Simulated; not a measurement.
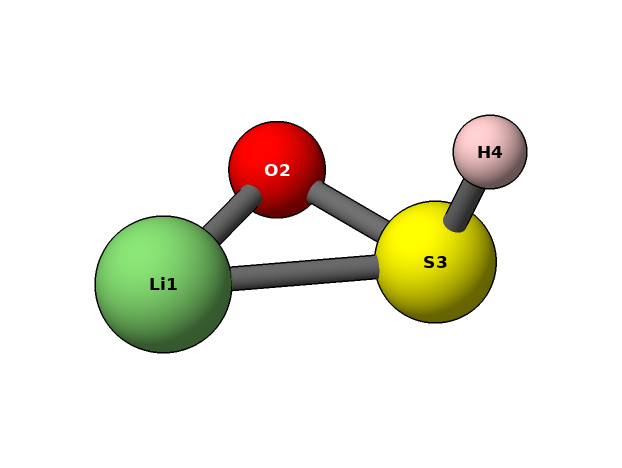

The questions are on Mulliken charges. The geometry was computed by an optimisation with PBE0-D4/def2-TZVP. No frequency run is at hand to confirm it as a minimum. Properties computed with RKS PBE0-D4/def2-TZVP.

List the Mulliken charges.

```tsv
atom	value (e)
Li1	0.70
O2	−0.68
S3	−0.14
H4	0.12
```

Mulliken values depend strongly on the basis set and can even reverse the polarity of a bond.

The PBE0-D4/def2-TZVP run behind this (4 atoms in its input) took 5.5 s of wall time on 2 threads of Arm Neoverse V2. The host was shared, and the program was a development build.
